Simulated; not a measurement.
# CH3 on W(110), longbridge start, 2x2 cell: photoemission fingerprints

What would XPS and UPS show for CH3 on W(110), longbridge start, 2x2 cell? Spin–orbit coupling is left out of the bands throughout.

Program: an electronic-structure code. Level of theory: DFT, PBE, plane-wave PAW, scalar-relativistic; PAW set soft_1. Results are calculated unless marked as measured.

## Step 1: Starting point

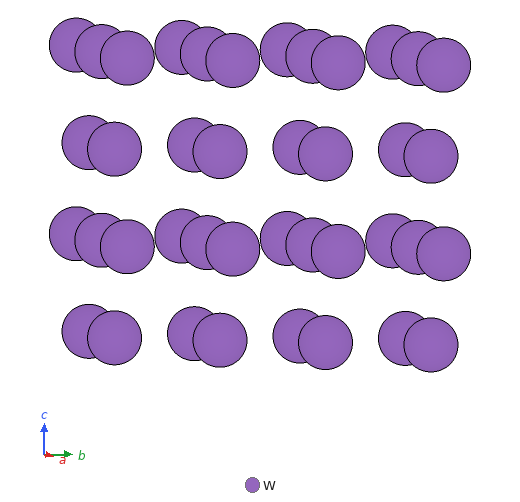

The cell as given, from the side, with the c axis up (tungsten purple). 2×3×1 cells are drawn. Some periodic images of atoms are drawn too.

The cell holds 4 atoms: 4 W. Its edges and angles: a = 3.170 Å, b = 2.745 Å, c = 21.725 Å, α = 90.0°, β = 90.0°, γ = 54.7°. It derives from W. Vacuum lies along c.

## Step 2: The clean face

The clean face is the reference for what the added atoms change.

The input, input.yaml:

```yaml
crystal:
  lattice:
    - [3.17, 0.0, 0.0]
    - [1.585, 2.2415284964, 0.0]
    - [0.0, 0.0, 21.7245854891]
  atoms:
    - { symbol: W, position: [0.0, 0.0, 0.654769017] }
    - { symbol: W, position: [0.5, 0.0, 0.551589672] }
    - { symbol: W, position: [0.0, 0.0, 0.448410328] }
    - { symbol: W, position: [0.5, 0.0, 0.345230983] }
kpoints:
  mp_grid: { grid: [18, 18, 1] }
scf:
  occupations: { method: fermi_dirac, width: 0.05 }
  n_extra_bands: 12
hamiltonian:
  xc: pbe
  pseudopotentials: { kind: paw, paw: { folder: soft_1 } }
output:
  forces: true
  write_potential: true
  volumetric_format: []
  dos:
    projected: true
    de: 0.05
    e_range: [-30, 12]
    method: { smearing: { sigma: 0.1, scheme: gaussian } }
efield:
  axis: 3
  dipole_correction: true
relax:
  f_tol: 0.03
  max_steps: 50
  constraints: [{ sites: [2, 3] }]
```

Command:

```sh
dft run input.yaml --threads 8 --pin off --max-ram 40960MiB --backend cuda --events-out ev --progress --plain --runs-dir out
```

Numbers of over 12 decimals in the logs are rounded to 6 here.

What it wrote:

```text
The last accepted step is kept in <dir> (removed where the run ends without a failure and the disk answers)
scf.n_extra_bands = 12 over 28 filled bands (N_el = 56.0): the run solves 40 bands
Engine: dft, aarch64-unknown-linux-gnu
Pseudopotentials: kind: paw
Pseudopotential: W, paw, valence charge 14, recommended cutoff 420 eV (normal), soft_1/W.paw
Functional definition: PBE
  parameter kappa = 0.804
  parameter beta = 0.066725
  exchange = pbe_x(kappa = kappa, mu = beta*pi^2/3)
  correlation = pbe_c(beta = beta)
[...]
Crystal: 4 atoms, lattice volume = 154.367 Å³
Basis set: ecut = 420 eV, 3051 PW (Γ), exchange–correlation on 48×40×300 points (8 copies of the dense FFT grid, shifted against one another)
Bands: 40, of which v1, the nominal top of the filled ones, is band 28 counted from 1 (27 counted from 0)
Symmetry: 4 space group operations
k-points: 91 of 324
Non-local potential: W, projectors of the file, l = 0: 3, l = 1: 2, l = 2: 2, l = 3: 1
PAW form: soft (Blöchl's): semilocal exchange-correlation on the pseudo side does not see the compensation charge
PAW one-centre angular grid: W, 590 points (default); XC on 64 Gauss nodes
Initial density: superposition of atomic densities (neutral atoms: chi_scale 0, normalization atom)
Initial wavefunctions: pseudopotential atomic-orbital guess
[...]
Functional: x = pbe(κ = 0.804, μ = 0.219515), c = pbe(β = 0.066725)
SCF iter   1: F=—  HF=-41542.432139 eV  |F-HF|=—  |Δ(HF+E_count)|=         —  Δρ=4.43e-2  dr2=1.25e1  ethr=3.10e-3  p=0.000 e·Å  D=2.42e-13 V/Å  ΔV_dip=-0.00 eV  dr2_dipole=2.57e-9  V_vac-E_F(+/−)=6.89/6.89 eV  ⟨swp⟩=8.8  Hψ=17751  notcnv=0  defer=16
efield: sawtooth ramp at fractional position 0.9500 (placed from the atoms, in the widest stretch of the axis that holds none; the zero of the levels goes with the place), width 0.1000; the density the first Hamiltonian is built on has a dipole p = 0.000 e·Å; the dipole correction subtracts the counter field D = 2.42e-13 V/Å, which shifts the + side's vacuum level by -0.00 eV against the − side's; the planar-averaged density in the ramp window peaks in size at 2.3e-7 e/Å³
preconditioner: auto → LDOS  [metal: Δε(μ)=0.022 eV  Ē_g=6.404 eV  σ=0.050 eV  W_gap=0.11  n_scr=14 (ndim 8)  ℏωp=14.6 eV  f_vac=0.499  D(μ)=3.17/eV (n_scr^D=12)  β→1.0]
SCF iter   2: F=—  HF=-41541.153210 eV  |F-HF|=—  |Δ(HF+E_count)|=    1.28e0  Δρ=2.28e-2  dr2=1.98e0  ethr=3.10e-3  p=0.000 e·Å  D=1.04e-5 V/Å  ΔV_dip=-0.00 eV  dr2_dipole=7.93e-9  V_vac-E_F(+/−)=4.91/4.91 eV  ⟨swp⟩=3.6  Hψ=9720  notcnv=0  defer=120
[...]
SCF iter   7: F=-41540.778005 eV  HF=-41540.778003 eV  |F-HF|=2.12e-6  |Δ(HF+E_count)|=   2.99e-5  Δρ=5.56e-5  dr2=6.19e-6  ethr=4.02e-8  p=-0.000 e·Å  D=-2.44e-7 V/Å  ΔV_dip=0.00 eV  dr2_dipole=3.25e-12  V_vac-E_F(+/−)=4.92/4.92 eV  ⟨swp⟩=20.9  Hψ=40389  notcnv=0
SCF 1 converged in 7 iterations: F = -41540.778005 eV  dr2 = 6.19e-6
  greatest PAW one-centre occupation: 0.999 electrons in one spin orbital (limit 2), on the W atom at site 1 (counted from 0), in its partial waves of l = 0
relax step   1: F+E_penalty+E_count = -41540.77800514 eV  Δ(F+E_penalty+E_count) = +0.000e0 eV  max|allowed force component| = 6.831e-1 eV/Å  Δτ_max = 0.0000 Å  (7 SCF iters, dr2 threshold 2.25e-5 eV, accepted)
[...]
iter 1 solved again at ethr=9.20e-4 eV; its pass at ethr=3.10e-3 eV (dr2=5.15e-1 eV) is discarded
SCF iter   1: F=—  HF=-41540.766085 eV  |F-HF|=—  |Δ(HF+E_count)|=         —  Δρ=9.63e-3  dr2=5.38e-1  ethr=9.20e-4  p=-0.000 e·Å  D=-2.26e-7 V/Å  ΔV_dip=0.00 eV  dr2_dipole=1.28e-2  V_vac-E_F(+/−)=4.94/4.94 eV  ⟨swp⟩=1.5  Hψ=14807  notcnv=0  defer=51
efield: sawtooth ramp at fractional position 0.9500 (handed on by an earlier solve), width 0.1000; the density the first Hamiltonian is built on has a dipole p = -0.000 e·Å; the dipole correction subtracts the counter field D = -2.26e-7 V/Å, which shifts the + side's vacuum level by +0.00 eV against the − side's; the planar-averaged density in the ramp window peaks in size at 4.3e-6 e/Å³
preconditioner: auto → LDOS  [metal: Δε(μ)=0.011 eV  Ē_g=6.137 eV  σ=0.050 eV  W_gap=0.05  n_scr=14 (ndim 8)  ℏωp=14.6 eV  f_vac=0.508  D(μ)=2.61/eV (n_scr^D=12)  β→1.0]
[...]
SCF 2 converged in 6 iterations: F = -41540.700641 eV  dr2 = 5.27e-6
relax step   2: F+E_penalty+E_count = -41540.70064127 eV  Δ(F+E_penalty+E_count) = +7.736e-2 eV  max|allowed force component| = 1.690e0 eV/Å  Δτ_max = 0.1181 Å  (6 SCF iters, dr2 threshold 2.92e-5 eV, rejected (line search))
[...]
SCF 3 converged in 8 iterations: F = -41540.794601 eV  dr2 = 1.13e-8
relax step   3: F+E_penalty+E_count = -41540.79460085 eV  Δ(F+E_penalty+E_count) = -1.660e-2 eV  max|allowed force component| = 1.602e-1 eV/Å  Δτ_max = 0.0518 Å  (8 SCF iters, accepted)
[...]
relax step   4: F+E_penalty+E_count = -41540.79589547 eV  Δ(F+E_penalty+E_count) = -1.295e-3 eV  max|allowed force component| = 2.332e-2 eV/Å  Δτ_max = 0.0200 Å  (5 SCF iters, dr2 threshold 1.60e-6 eV, accepted)
[...]
SCF 5 converged in 3 iterations: F = -41540.795896 eV  dr2 = 6.01e-8
relax step   5: F+E_penalty+E_count = -41540.79589581 eV  Δ(F+E_penalty+E_count) = -3.435e-7 eV  max|allowed force component| = 2.326e-2 eV/Å  Δτ_max = 0.0000 Å  (3 SCF iters, accepted)
[...]
SCF converged after 3 iterations
Free energy (F): -41540.795896 eV
Harris-Foulkes:  -41540.795896 eV  (|F-HF|=1.52e-8)
Internal energy: -41540.773665 eV  (E = F + TS)
E sigma→0 (E₀):  -41540.784781 eV
Entropy (-TS):   -0.022231 eV (-5.558 meV/atom)
Fermi energy:    6.433182 eV
Dipole field:    D = 0.003219 V/Å  (p = 0.002746 e·Å, saw-weighted, corrected)
Work function:   Φ+ = 4.8487 eV   Φ− = 4.9186 eV
Levels:          The Fermi level and band energies are counted from a zero that moves with the ramp; work functions are not
--- Per-component energies (eV) ---
  E_band       = -1223.375841
  E_kinetic    = 1679.102767
  E_local      = -53568.389068  (includes V_loc(G=0)·N_el)
  E_nonlocal   = -100.520385
  E_hartree    = 26167.515610
  E_xc         = -1066.084162
  E_vxc        = -919.047868  (∫ρ·V_xc dr)
  E_paw        = -34311.031017  (= ΣΔE_a)
  E_vpaw       = -649.549254  (= ΣTr[D̂ρ^β])
  E_aug_tail   = 0.000592  (compensation charges beyond the density's cutoff)
  E_efield     = 0.000004  (sawtooth field / dipole correction)
  E_vefield    = 0.000137  (∫n·V_field dr)
  E_ewald      = 19658.631993
  E_smearing   = -0.022231  (= −TS)
  E_closure    = 0.000000  (closes the sum)
  Σ components = -41540.795896   (vs F -41540.795896, Δ=0.00e0)
--- Forces (eV/Å), atoms counted from 1 ---
  atom   1  W      0.00000000    -0.00000000    -0.00366816
  atom   2  W      0.00000000     0.00000000    -0.02325602
  atom   3  W      0.00000000    -0.00000000    -0.46052878
  atom   4  W     -0.00000000    -0.00000000     0.48726235
  max |Σ_I F_I| component: 1.91e-4 eV/Å
--- Band table (eV; the first three rows and the last of 91) ---
  k-point 0: bands = [... 24 lower, 5.0002, 5.0301, 5.2223, 5.7067, 6.0609, 7.0069, 7.2065, 8.1124, ... 8 higher]
  k-point 1: bands = [... 24 lower, 5.0392, 5.1725, 5.2275, 5.6377, 5.9003, 6.6314, 7.1427, 7.6818, ... 8 higher]
  k-point 2: bands = [... 24 lower, 5.1159, 5.2198, 5.4809, 5.5345, 5.5944, 5.9369, 6.9758, 6.9816, ... 8 higher]
  k-point 90: bands = [... 24 lower, 4.6587, 4.7851, 5.1484, 5.4699, 5.8467, 7.0535, 7.8104, 8.5182, ... 8 higher]
--- Relaxed structure (5 steps of the walk, 4 accepted, 0 SCFs on fresh bases) ---
  F+E_penalty+E_count = -41540.79589581 eV   max|allowed force component| = 2.326e-2 eV/Å
  atoms:
    - { symbol: W, position: [0, 0, 0.653307] }
    - { symbol: W, position: [0.500000, 0, 0.552920] }
    - { symbol: W, position: [0.0, 0.0, 0.448410] }
    - { symbol: W, position: [0.500000, 0.0, 0.345231] }
```

Run time: 4.3 s. Hardware: 1 × NVIDIA GB200 with 8 threads of Arm Neoverse V2, shared host; peak memory 1.4 GiB.

Relaxation path:

| step | energy less that of the first step (eV) | largest force component (eV/Å) |
| --- | --- | --- |
| 1 | 0.0000 | 0.6831 |
| 2 | 0.0774 | 1.6901 |
| 3 | -0.0166 | 0.1602 |
| 4 | -0.0179 | 0.0233 |
| 5 | -0.0179 | 0.0233 |

Relaxation step 2 was tried and not accepted.

Forces are held to the 4 operations that the run works with; a distortion that breaks them can't arise in this run.

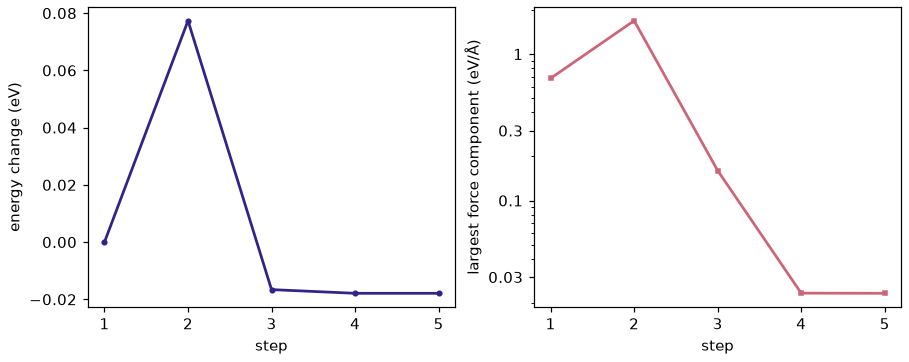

Energy and largest force along the relaxation.

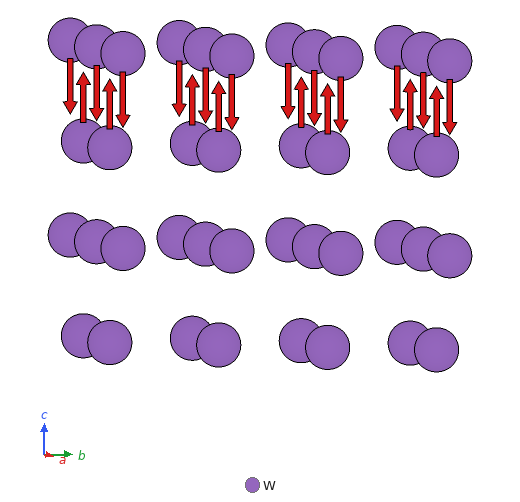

Displacements in the relaxation, exaggerated; the longest in the cell stands for 0.03 Å. 2×3×1 cells are drawn. Some periodic images of atoms are drawn too.

The atoms that moved most (Å):

| atom | dx | dy | dz | length |
| --- | --- | --- | --- | --- |
| W1 | 0.000 | 0.000 | -0.032 | 0.032 |
| W2 | 0.000 | 0.000 | 0.029 | 0.029 |

The relaxed structure:

```xyz
4
Lattice="3.1700 0.0000 0.0000 1.5850 2.2415 0.0000 0.0000 0.0000 21.7246" Properties=species:S:1:pos:R:3
W     0.0000    0.0000   14.1928
W     1.5850    0.0000   12.0120
W     0.0000    0.0000    9.7415
W     1.5850    0.0000    7.5000
```

This step gave:

```
free energy                                    : -41540.7959 eV
energy at zero smearing                        : -41540.7848 eV
smearing term TS                               : 0.02223 eV
Fermi energy                                   : 6.433 eV
symmetry operations                            : 4
zero of energy                                 : Fermi level
share of occupied states in no projected shell : 0.023 of the occupied states in the window
DOS at the Fermi level                         : 2.629 states/eV/cell
work function, upper face                      : 4.849 eV
work function, lower face                      : 4.918 eV
```

This run's widths, added to any smearing of the DOS itself: Gaussian 0.2 eV, Lorentzian 0.1 eV plus 0.08 an eV of depth. Table of intensity by binding energy, zero at the Fermi level; values in % of the maximum within 13 eV:

| binding energy (eV) | 21.2 eV | 60 eV | 1486.7 eV | 2984.3 eV | 9251.7 eV |
| --- | --- | --- | --- | --- | --- |
| -1 | 1.89 | 1.89 | 1.91 | 1.92 | 2.04 |
| 0 | 27.9 | 28.8 | 27.7 | 27.8 | 29.7 |
| 1 | 60.5 | 63.2 | 60.0 | 60.1 | 63.3 |
| 2 | 92.0 | 91.2 | 91.8 | 92.0 | 94.3 |
| 3 | 96.8 | 89.7 | 97.1 | 97.0 | 96.0 |
| 4 | 53.2 | 49.1 | 54.5 | 55.0 | 58.1 |
| 5 | 42.7 | 38.1 | 45.7 | 46.7 | 54.9 |
| 6 | 18.2 | 16.1 | 21.3 | 22.5 | 31.9 |
| 7 | 4.08 | 3.78 | 5.86 | 6.62 | 12.6 |
| 8 | 1.66 | 1.58 | 2.64 | 3.07 | 6.44 |
| 9 | 0.896 | 0.857 | 1.41 | 1.63 | 3.37 |
| 10 | 0.579 | 0.540 | 0.706 | 0.760 | 1.18 |

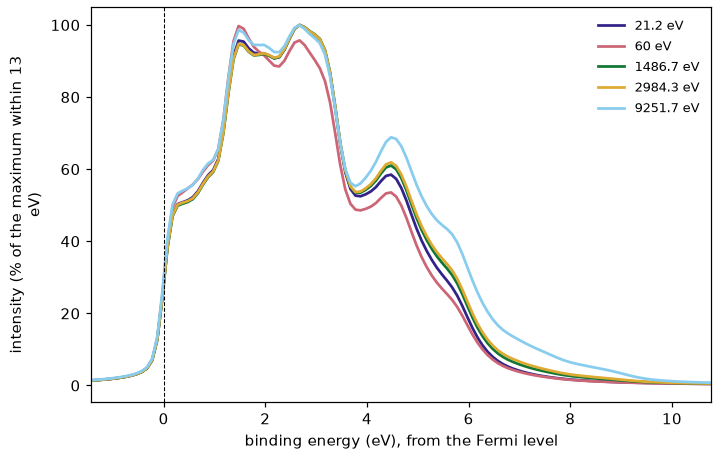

Intensity against binding energy.

The planar mean, electrostatic potential oscillates, so the rows of the table below give means over windows of 1 Å about each position, cut where the curve ends. Its maxima inside the range that stand out by 2 % of the span (Å: eV): 8.7: -2.82, 10.9: -2.61, 13.0: -3.48. Its minima: 7.5: -18.2, 9.7: -18.7, 12.0: -18.7, 14.2: -18.2.

From the Fermi level. The planar mean, electrostatic potential by z; means over each step:

| z (Å) | planar mean, electrostatic potential (eV) |
| --- | --- |
| 0 | 4.89 |
| 1 | 4.91 |
| 2 | 4.92 |
| 3 | 4.92 |
| 4 | 4.90 |
| 5 | 4.70 |
| 6 | 2.42 |
| 7 | -11.7 |
| 8 | -12.0 |
| 9 | -8.73 |
| 10 | -15.5 |
| 11 | -5.92 |
| 12 | -16.8 |
| 13 | -6.71 |
| 14 | -15.7 |
| 15 | -6.30 |
| 16 | 3.67 |
| 17 | 4.75 |
| 18 | 4.84 |
| 19 | 4.85 |
| 20 | 4.85 |
| 21 | 4.86 |

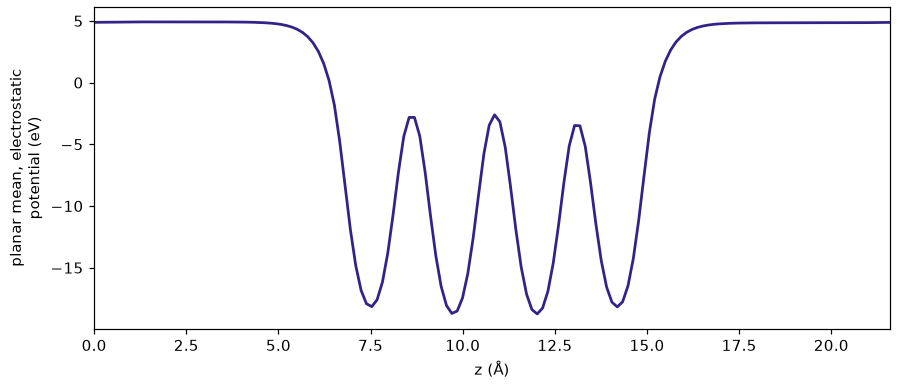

Planar mean, electrostatic potential against z.

Recipe: projected DOS times atomic cross section and asymmetry factor (linear light, 10° from the polarisation), occupied states only, Fermi edge at 300 K, a Lorentzian width of 0.1 eV growing by 0.08 eV per eV of binding energy, and a resolution of 0.2 eV. Each atom is damped by exp[−depth/(λ cos θ)], θ = 60° from the normal, λ from the universal curve. Curves are cut 10 eV under the photon energy, above any shell that the free atom's threshold puts out of reach, or at the lower edge of the window: 10.8 eV at 21.2 eV, 10.8 eV at 60 eV, 10.8 eV at 1486.7 eV, 10.8 eV at 2984.3 eV and 10.8 eV at 9251.7 eV. Matrix elements of the solid and inelastic losses aren't modelled, nor non-dipole terms, which matter above 3 keV.

Share of each shell in the spectrum's area (%), by photon energy:

| shell | 21.2 eV | 60 eV | 1486.7 eV | 2984.3 eV | 9251.7 eV |
| --- | --- | --- | --- | --- | --- |
| W 6s | 0.1 | 0.5 | 3.8 | 5.4 | 16.5 |
| W 5d | 99.5 | 99.4 | 95.9 | 94.2 | 82.6 |

Cross sections used, in Mb an electron:

| shell | 21.2 eV | 60 eV | 1486.7 eV | 2984.3 eV | 9251.7 eV |
| --- | --- | --- | --- | --- | --- |
| W 6s | 0.033 | 0.014 | 2.4e-4 | 7.7e-5 | 9.4e-6 |
| W 5d | 5.5 | 0.55 | 0.0015 | 3.2e-4 | 1.2e-5 |

At the Fermi level the DOS is 2.63 states/eV a cell, and on the broadened curves W 5d holds 82 % of the total there.

[end of part 1 of 4]

[Logs are printed without paths, hosts, clocks, repeated set-up lines and the standing remarks that a program may print on its own settings, such as how far it seeks lower states.]

[Hosts, paths, dates, database ids (printed as entryN), source tags and the programs' standing remarks are cut or masked in the printed files.]

[Maps of the electrostatic potential energy from the program leave out the sawtooth potential of an applied field or a dipole correction, so their vacuum need not be flat; work functions include it.]
